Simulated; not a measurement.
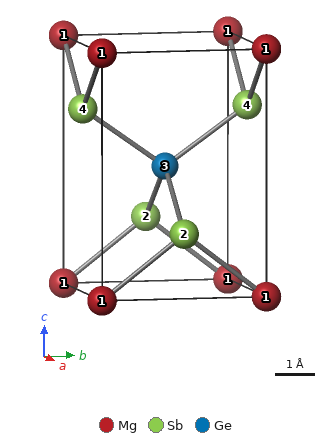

*The input geometry (ball-and-stick view of the cell of the calculation, seen slightly off an axis; atoms are numbered from 1 in the order of the input). An atom can appear more than once, as a periodic image.*

Near neighbours in the periodic cell (some may lie outside the picture): Mg has 4 Sb at 2.78 Å; Sb has 2 Ge at 2.69 Å and 2 Mg at 2.78 Å; Ge has 4 Sb at 2.69 Å.

## MgGeSb2: Wannier-function calculation

- system: MgGeSb2 (P-4m2, 4 atoms in the cell)
- method: maximally localised Wannier functions of PBE bands, plane waves, PAW, no spin polarisation

The structure was built on a prototype by a generator; it need not be a known phase. The geometry comes from this level: r2SCAN. It belongs to a series of runs on one base structure; here: all s p, disentangled. Figures and captions count atoms from 1; the log counts them from 0 in places.

### The input
```yaml
crystal:
  lattice:
    - [4.4024110267, 0.0, 0.0]
    - [0.0, 4.4024110267, 0.0]
    - [0.0, 0.0, 6.4951829317]
  atoms:
    - { symbol: Mg, position: [0.0, 0.0, 0.0] }
    - { symbol: Sb, position: [0.0, 0.5, 0.2607511156] }
    - { symbol: Ge, position: [0.5, 0.5, 0.5] }
    - { symbol: Sb, position: [0.5, 0.0, 0.7392488844] }
kpoints:
  mp_grid: { grid: [4, 4, 4] }
  band_path:
    path:
      - [[0.0, 0.0, 0.0], [0.0, 0.5, 0.0], [0.5, 0.5, 6.790116558876e-34], [0.0, 0.0, 0.0], [9.236190110531e-51, 0.0, 0.5], [9.236190110531e-51, 0.5, 0.5], [0.5, 0.5, 0.5], [9.236190110531e-51, 0.0, 0.5]]
      - [[0.0, 0.5, 0.0], [9.236190110531e-51, 0.5, 0.5]]
      - [[0.5, 0.5, 6.790116558876e-34], [0.5, 0.5, 0.5]]
    npoints: 10
hamiltonian:
  xc: pbe
scf:
  occupations: { method: fermi_dirac, width: 0.02 }
  n_extra_bands: 16
output:
  forces: false
  stress: false
  eigenvalues: true
  wannier:
    kmesh: [4, 4, 4]
    projections:
      - { species: Sb, l: s, shell: 5 }
      - { species: Sb, l: p, shell: 5 }
      - { species: Ge, l: s, shell: 4 }
      - { species: Ge, l: p, shell: 4 }
      - { species: Mg, l: s, shell: 3 }
      - { species: Mg, l: p, shell: 3 }
    minimise: true
    write_hr: true
    conv_tol: 1.0e-08
    max_iter: 3000
    disentanglement: { window: [-19.5, 22.5], frozen_window: [-1.5, 8.0] }
  write_density: true
  write_potential: true
  elf: true
  volumetric_format: npy
```

### File wannier.win
```
! dft wannier90 interface
! projections by site (counted from 0) and shell: 1 5S, 3 5S, 1 5P, 3 5P, 2 4S, 2 4P, 0 3S, 0 3P
! states of the run's bands (counted from 1): 1-14, 20-55
num_bands = 50
num_wann  = 16
num_iter  = 2000
conv_tol = 1e-8
conv_window = 5
dis_win_min = -19.5
dis_win_max = 22.5
dis_froz_min = -1.5
dis_froz_max = 8.0
dis_num_iter = 10000
guiding_centres = true
write_hr = true

begin unit_cell_cart
Ang
             4.4024110267                      0.0                      0.0
                      0.0             4.4024110267                      0.0
                      0.0                      0.0             6.4951829317
end unit_cell_cart

begin atoms_frac
Mg                       0.0                      0.0                      0.0
Sb                       0.0                      0.5             0.2607511156
Ge                       0.5                      0.5                      0.5
Sb                       0.5                      0.0             0.7392488844
end atoms_frac

mp_grid = 4 4 4
```

Machine: 4 threads of Arm Neoverse V2, 24 GiB of memory available, shared host.

Launch command:
```bash
dft run input.yaml --threads 4 --pin off --max-ram 3686MiB --backend cpu --events-out ev --progress --plain --runs-dir out
```

### Log
```
Mg: the file doesn't list 3p, so it is added from the neutral free atom; the dataset's partial waves leave at most 1.8e-2 of an orbital's norm unspanned inside its sphere
scf.n_extra_bands = 16 over 27 filled bands (N_el = 54.0): the run solves 43 bands
Engine: dft, aarch64-unknown-linux-gnu
Pseudopotentials: kind: paw
Pseudopotential: Mg, paw, valence charge 10, recommended cutoff 420 eV (normal), Mg.paw
Pseudopotential: Sb, paw, valence charge 15, recommended cutoff 420 eV (normal), Sb.paw
Pseudopotential: Ge, paw, valence charge 14, recommended cutoff 420 eV (normal), Ge.paw
Functional definition: PBE
  parameter kappa = 0.804
  parameter beta = 0.06672455060314922
  exchange = pbe_x(kappa = kappa, mu = beta*pi^2/3)
  correlation = pbe_c(beta = beta)
Crystal: 4 atoms, lattice volume = 125.885 Å³
Basis set: ecut = 420 eV, 2453 PW (Γ)
Bands: 43, of which v1, the nominal top of the filled ones, is band 27 counted from 1 (26 counted from 0)
Symmetry: 8 space group operations
Space group: P-4m2 (ITA 115), of the structure as read, at distance tolerance 5.0e-5 Å
k-points: 18 of 64 (time reversal used)
Non-local potential: Mg, projectors of the file, l = 0: 3, l = 1: 2, l = 2: 1
Non-local potential: Sb, projectors of the file, l = 0: 2, l = 1: 2, l = 2: 2, l = 3: 2
Non-local potential: Ge, projectors of the file, l = 0: 2, l = 1: 2, l = 2: 3, l = 3: 1
PAW form: soft (Blöchl's): semilocal exchange-correlation on the pseudo side does not see the compensation charge
PAW one-centre angular grid: Mg, 110 points (default); XC on 64 Gauss nodes
PAW one-centre angular grid: Sb, 590 points (default); XC on 64 Gauss nodes
PAW one-centre angular grid: Ge, 590 points (default); XC on 64 Gauss nodes
Initial density: superposition of atomic densities (neutral atoms: chi_scale 0, normalization atom), corrected by the library's trained network
Initial wavefunctions: pseudopotential atomic-orbital guess
Functional: x = pbe(κ = 0.804, μ = 0.2195149727645171), c = pbe(β = 0.06672455060314922)
SCF iter   1: F=—  HF=-19187.809360 eV  |F-HF|=—  |Δ(HF+E_count)|=         —  Δρ=1.70e-3  dr2=7.98e-3  ethr=1.77e-3  ⟨swp⟩=7.0  Hψ=3693  notcnv=0  defer=99
preconditioner: auto → LDOS  [insulator: Δε(μ)=0.088 eV  Ē_g=11.267 eV  σ=0.020 eV  W_gap=0.70  n_scr=28 (ndim 8)  ℏωp=13.2 eV  f_vac=0.088  D(μ)=1.32/eV (n_scr^D=2)  ε∞_Penn≈2.4  β→1.0]
SCF iter   2: F=—  HF=-19187.807422 eV  |F-HF|=—  |Δ(HF+E_count)|=   1.94e-3  Δρ=1.26e-3  dr2=6.63e-3  ethr=1.48e-5  ⟨swp⟩=2.8  Hψ=1506  notcnv=0  defer=175
SCF iter   3: F=—  HF=-19187.805792 eV  |F-HF|=—  |Δ(HF+E_count)|=   1.63e-3  Δρ=2.62e-4  dr2=2.07e-4  ethr=1.23e-5  ⟨swp⟩=2.7  Hψ=1133  notcnv=0  defer=175
SCF iter   4: F=—  HF=-19187.805767 eV  |F-HF|=—  |Δ(HF+E_count)|=   2.42e-5  Δρ=1.08e-4  dr2=1.04e-5  ethr=3.83e-7  ⟨swp⟩=2.0  Hψ=1013  notcnv=0  defer=175
SCF iter   5: F=—  HF=-19187.805757 eV  |F-HF|=—  |Δ(HF+E_count)|=   1.07e-5  Δρ=2.50e-5  dr2=5.47e-7  ethr=1.93e-8  ⟨swp⟩=2.0  Hψ=1013  notcnv=0  defer=175
SCF iter   6: F=-19187.805757 eV  HF=-19187.805757 eV  |F-HF|=1.28e-8  |Δ(HF+E_count)|=   6.92e-7  Δρ=8.26e-6  dr2=6.76e-8  ethr=1.85e-10  ⟨swp⟩=12.9  Hψ=4142  notcnv=0
SCF 1 converged in 6 iterations: F = -19187.805757 eV  dr2 = 6.76e-8
  greatest PAW one-centre occupation: 1.000 electrons in one spin orbital (limit 2), on the Mg atom at site 0 (counted from 0), in its partial waves of l = 0
```

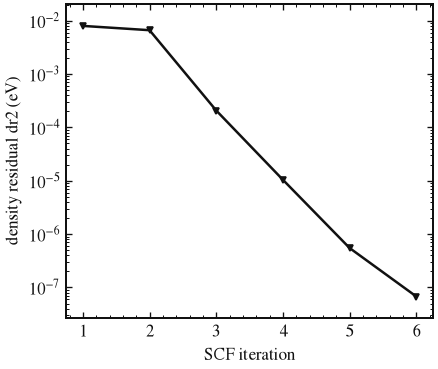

*Convergence of the self-consistent field: density residual dr2 against the SCF iteration.*

The residual falls at every step.

```
NSCF: frozen V_eff on 93 k-points
NSCF: frozen V_eff on 21 k-points
the Wannier pass solved 21 of the 64 points of its mesh, and has the states at the others by symmetry: states obtained by the crystal's operations at points that were solved too leave a residual of 3.19e-11 eV (read by the count's bands and the next), within 8.33e-6 eV
NSCF: frozen V_eff on 21 k-points
the Wannier pass solved 21 of the 64 points of its mesh, and has the states at the others by symmetry: states obtained by the crystal's operations at points that were solved too leave a residual of 3.20e-11 eV (read by the count's bands and the next), within 8.33e-6 eV
NSCF: frozen V_eff on 21 k-points
the Wannier pass solved 21 of the 64 points of its mesh, and has the states at the others by symmetry: states obtained by the crystal's operations at points that were solved too leave a residual of 3.21e-11 eV (read by the count's bands and the next), within 8.33e-6 eV
SCF converged after 6 iterations
Free energy (F): -19187.805757 eV
Harris-Foulkes:  -19187.805757 eV  (|F-HF|=1.28e-8)
Internal energy: -19187.804073 eV  (E = F + TS)
E sigma→0 (E₀):  -19187.804915 eV
Entropy (-TS):   -0.001684 eV (-0.421 meV/atom)
Fermi energy:    6.435935 eV
--- Per-component energies (eV) ---
  E_band       = -953.546142
  E_kinetic    = 600.722862
  E_local      = -8160.141559  (includes V_loc(G=0)·N_el)
  E_nonlocal   = 1239.406384
  E_hartree    = 3495.966272
  E_xc         = -380.176122
  E_vxc        = -292.861113  (∫ρ·V_xc dr)
  E_paw        = -11464.566573  (= ΣΔE_a)
  E_vpaw       = -1332.602410  (= ΣTr[D̂ρ^β])
  E_aug_tail   = 0.000292  (compensation charges beyond the density's cutoff)
  E_ewald      = -4519.015630
  E_smearing   = -0.001684  (= −TS)
  E_closure    = -0.000000  (closes the sum)
  Σ components = -19187.805757   (vs F -19187.805757, Δ=0.00e0)
--- Band table (eV; the first three rows and the last of 18) ---
  k-point 0: bands = ["-69.2459", "-36.0108", "-36.0108", "-35.9790", "-22.1673", "-22.1673", "-22.1633", "-22.1624", "-22.0482", "-22.0459", "-22.0265", "-22.0265", "-21.9975", "-21.9973", "-18.5067", "-18.5067", "-18.5025", "-18.5023", "-18.4850", "-4.9304", "-2.5234", "-0.0112", "3.8579", "3.8579", "5.6932", "5.9735", "6.5036", "6.5036", "7.2657", "9.2053", "9.2808", "9.2808", "9.7430", "12.4333", "13.9674", "14.6944", "14.7310", "14.7310", "14.9891", "16.1311", "16.1311", "16.2758", "17.1002"]
  k-point 1: bands = ["-69.2459", "-36.0108", "-36.0108", "-35.9790", "-22.1673", "-22.1673", "-22.1633", "-22.1625", "-22.0480", "-22.0462", "-22.0265", "-22.0265", "-21.9976", "-21.9972", "-18.5067", "-18.5067", "-18.5025", "-18.5023", "-18.4850", "-4.8513", "-2.8381", "0.5058", "3.9457", "3.9457", "4.5524", "6.1527", "6.1527", "6.6656", "7.3521", "9.5182", "9.8844", "9.8844", "9.9141", "12.4359", "13.2226", "13.8412", "13.8412", "14.6145", "14.8809", "16.3143", "16.3143", "16.4352", "16.6351"]
  k-point 2: bands = ["-69.2459", "-36.0108", "-36.0108", "-35.9790", "-22.1673", "-22.1673", "-22.1632", "-22.1626", "-22.0478", "-22.0464", "-22.0265", "-22.0265", "-21.9977", "-21.9971", "-18.5067", "-18.5067", "-18.5025", "-18.5023", "-18.4850", "-4.7565", "-3.1169", "1.0799", "3.7822", "4.0512", "4.0512", "5.8427", "5.8427", "7.0331", "7.2601", "9.6940", "10.3297", "10.5974", "10.5974", "12.4271", "12.5432", "12.9643", "12.9643", "14.9890", "15.3161", "15.5953", "15.6279", "17.2067", "17.2067"]
  k-point 17: bands = ["-69.2459", "-36.0111", "-36.0111", "-35.9790", "-22.1689", "-22.1675", "-22.1593", "-22.1593", "-22.0486", "-22.0486", "-22.0282", "-22.0272", "-21.9935", "-21.9935", "-18.5093", "-18.5093", "-18.5027", "-18.4943", "-18.4863", "-2.4226", "-2.4226", "-2.3523", "2.7094", "3.3418", "3.5863", "3.5863", "4.0113", "8.6860", "9.9382", "10.0029", "10.0029", "10.4256", "10.4256", "11.5430", "11.8683", "15.0518", "15.7266", "15.7266", "16.7331", "16.7672", "17.7352", "18.9097", "18.9097"]
Wannier search: line search 1 of at most 3000: gauge-dependent spread (as the search counts it) 13.9843748 Å², largest recent change 5.9e0 Å² and fall left 3.2e-2 Å² against conv_tol 1.0e-8 Å², 0 stops escaped
```

### File rho_z.tsv
```
# z_ang	rho[e/angstrom^3]
# format = dft-planar-average/11
# lattice	4.402411027	0.000000000	0.000000000
# lattice	0.000000000	4.402411027	0.000000000
# lattice	0.000000000	0.000000000	6.495182932
# sites	4
# site	12	0.000000000	0.000000000	0.000000000
# site	51	0.000000000	2.201205513	1.693626195
# site	32	2.201205513	2.201205513	3.247591466
# site	51	2.201205513	0.000000000	4.801556736
0.000000	7.178457e-1
0.144337	6.216159e-1
0.288675	4.089149e-1
0.433012	2.243125e-1
0.577350	1.400118e-1
0.721687	1.309193e-1
0.866024	1.532805e-1
1.010362	1.971579e-1
1.154699	2.786368e-1
1.299037	4.173841e-1
1.443374	5.999469e-1
1.587711	7.546602e-1
1.732049	7.919729e-1
1.876386	6.889988e-1
2.020724	5.138356e-1
2.165061	3.574156e-1
2.309398	2.619800e-1
2.453736	2.208220e-1
2.598073	2.188053e-1
2.742411	2.633973e-1
2.886748	4.041136e-1
3.031085	6.825596e-1
3.175423	9.620336e-1
3.319760	9.620336e-1
3.464098	6.825596e-1
3.608435	4.041136e-1
3.752772	2.633973e-1
3.897110	2.188053e-1
4.041447	2.208220e-1
4.185785	2.619800e-1
4.330122	3.574156e-1
4.474459	5.138356e-1
4.618797	6.889988e-1
4.763134	7.919729e-1
4.907472	7.546602e-1
5.051809	5.999469e-1
5.196146	4.173841e-1
5.340484	2.786368e-1
5.484821	1.971579e-1
5.629159	1.532805e-1
5.773496	1.309193e-1
5.917833	1.400118e-1
6.062171	2.243125e-1
6.206508	4.089149e-1
6.350846	6.216159e-1
```

### File v_z.tsv
```
# z_ang	v_es[eV]	v_tot[eV]
# format = dft-planar-average/11
# xc	pbe
# density_cutoff_ev	1680
# datasets	Mg=:simpson_from_first_knot:soft	Sb=:simpson_from_first_knot:soft	Ge=:simpson_from_first_knot:soft
# lattice	4.402411027	0.000000000	0.000000000
# lattice	0.000000000	4.402411027	0.000000000
# lattice	0.000000000	0.000000000	6.495182932
# sites	4
# site	12	0.000000000	0.000000000	0.000000000
# site	51	0.000000000	2.201205513	1.693626195
# site	32	2.201205513	2.201205513	3.247591466
# site	51	2.201205513	0.000000000	4.801556736
0.000000	2.691770e0	-4.619359e0
0.144337	2.994979e0	-4.313192e0
0.288675	3.789860e0	-3.508627e0
0.433012	4.765345e0	-2.519068e0
0.577350	5.501518e0	-1.788562e0
0.721687	5.678397e0	-1.707018e0
0.866024	5.345682e0	-2.265848e0
1.010362	4.814793e0	-3.144058e0
1.154699	4.312681e0	-4.032227e0
1.299037	3.915085e0	-4.781285e0
1.443374	3.643715e0	-5.345107e0
1.587711	3.493760e0	-5.685482e0
1.732049	3.451553e0	-5.815449e0
1.876386	3.505685e0	-5.742878e0
2.020724	3.647280e0	-5.487116e0
2.165061	3.864498e0	-5.085363e0
2.309398	4.092001e0	-4.660876e0
2.453736	4.196535e0	-4.408014e0
2.598073	4.180664e0	-4.351807e0
2.742411	4.064329e0	-4.497475e0
2.886748	3.801950e0	-4.842698e0
3.031085	3.488421e0	-5.224526e0
3.175423	3.289053e0	-5.456418e0
3.319760	3.289053e0	-5.456418e0
3.464098	3.488421e0	-5.224526e0
3.608435	3.801950e0	-4.842698e0
3.752772	4.064329e0	-4.497475e0
3.897110	4.180664e0	-4.351807e0
4.041447	4.196535e0	-4.408014e0
4.185785	4.092001e0	-4.660876e0
4.330122	3.864498e0	-5.085363e0
4.474459	3.647280e0	-5.487116e0
4.618797	3.505685e0	-5.742878e0
4.763134	3.451553e0	-5.815449e0
4.907472	3.493760e0	-5.685482e0
5.051809	3.643715e0	-5.345107e0
5.196146	3.915085e0	-4.781285e0
5.340484	4.312681e0	-4.032227e0
5.484821	4.814793e0	-3.144058e0
5.629159	5.345682e0	-2.265848e0
5.773496	5.678397e0	-1.707018e0
5.917833	5.501518e0	-1.788562e0
6.062171	4.765345e0	-2.519068e0
6.206508	3.789860e0	-3.508627e0
6.350846	2.994979e0	-4.313192e0
```

### File wannier.spreads.toml
```
omega_i_ang2 = 25.172483737508912
omega_d_ang2 = 0.03223103391084139
omega_od_ang2 = 3.607406962181744
omega_total_ang2 = 28.812121733601497
least_projectability = 0.668509610301327
b_vectors_match_mmn = true
n_iter = 34
converged = true
rejected_fitted_steps = 3
dis_converged = true
dis_n_iter = 418
dis_n_moved = 0
dis_level_miss = 0.009528445565026664

[[wannier]]
r = [2.201205527064182, 2.741643784132339, 2.868981238007504]
spread = 1.6108707361510177

[[wannier]]
r = [2.201205435952888, 1.6607672344476558, 2.868981288179314]
spread = 1.610870779849174

[[wannier]]
r = [1.6607673269402956, 2.201205557319434, 3.626201737620495]
spread = 1.6108708670651204

[[wannier]]
r = [2.741643773701671, 2.2012054663627327, 3.62620160517666]
spread = 1.6108708836187446

[[wannier]]
r = [-0.6100778102375934, 2.2012056004904923, 1.2400603059657183]
spread = 1.789447867071062

[[wannier]]
r = [2.2012054871272952, 0.6100778358143132, 5.255122617779648]
spread = 1.7894478745045603

[[wannier]]
r = [2.2012054218056085, -0.610077822045353, 5.255122638291648]
spread = 1.7894478803322755

[[wannier]]
r = [0.6100778042517438, 2.2012056044206725, 1.2400603075849972]
spread = 1.7894478866503967

[[wannier]]
r = [0.0000000048672169160183, 2.789115383501311, 2.0998448118398025]
spread = 1.8156275072377

[[wannier]]
r = [1.6132956337599407, 0.00000001640594811637109, 4.3953382061071675]
spread = 1.8156276793163677

[[wannier]]
r = [0.000000006798819855835604, 1.613295442036691, 2.09984439596157]
spread = 1.815627722490749

[[wannier]]
r = [2.7891155214846006, -0.00000003617331869871876, 4.395338443306426]
spread = 1.8156277691441183

[[wannier]]
r = [0.000000003939658917628556, 1.0263542541507529, -0.7128335406634345]
spread = 1.9870840452897969

[[wannier]]
r = [-1.0263542564985157, -0.000000004158360492584582, 0.7128335406301028]
spread = 1.9870840530617004

[[wannier]]
r = [1.0263542519771076, -0.000000005105288594858892, 0.7128335411340772]
spread = 1.9870840689801474

[[wannier]]
r = [0.0000000020922153865204436, -1.0263542502166803, -0.7128335411538633]
spread = 1.9870841128385917

[[curvature_check]]
after_line_search = 14
omega_tilde_before_ang2 = 11.9641971842011
krylov_steps = 90
lowest_ritz_value_ang2 = -5.627590542478057
residual_ang2 = 2.427358584555263e-17
settled = true
first_negative_step = 3
curvature_along_ang2 = -3.0115229678675792
angle_rad = 1.1219716830738145
omega_tilde_after_ang2 = 9.581539736943348
outcome = "escaped"

[[curvature_check]]
after_line_search = 34
omega_tilde_before_ang2 = 3.6396379960925858
krylov_steps = 28
lowest_ritz_value_ang2 = 0.7272933810587267
residual_ang2 = 8.325572126482633e-9
settled = true
outcome = "no-negative-curvature"
```

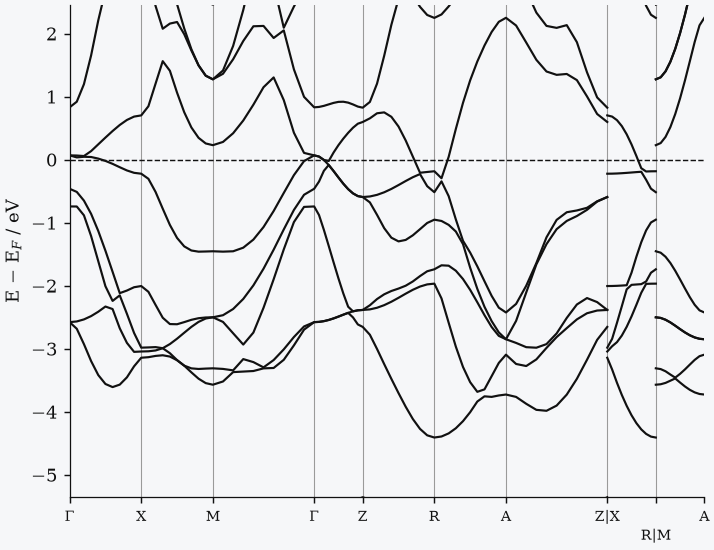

*Band structure along Γ–X–M–Γ–Z–R–A–Z|X–R|M–A, with energies from the Fermi level.*

Bands cross the Fermi level: a metal at this level of theory.

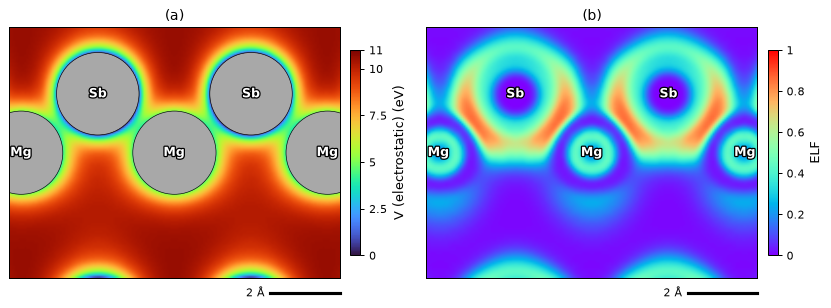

*(a) electrostatic potential (local pseudopotential plus Hartree) felt by an electron; (b) ELF on the (100) plane of the conventional cell. Grey discs, where drawn, cover atomic cores.*

Atoms in the plane: Mg and Sb. Mg–Sb (2.78 Å): the ELF is about 0.85 at the midpoint. Outside the cores the potential energy rises away from the atoms and is highest about 2.7 Å from the nearest atoms; outside the discs it spans about 10 eV, and its zero is arbitrary. The fields are those of the smooth PAW valence density.

### Summary

| quantity | value |
| --- | --- |
| outcome | converged |
| space group (tolerance 0.01 Å) | P-4m2 (115) |
| electrons treated | 54 |
| free energy | −19187.8058 eV |
| total spread of the Wannier functions | 28.812 Å² |
| Fermi energy | 6.436 eV |
| band gap | none (metallic) |
| wall time | 21 s (CPU time 78 s) |
| peak memory | 0.61 GiB |

The program warns: the eigensolver left some states unconverged.
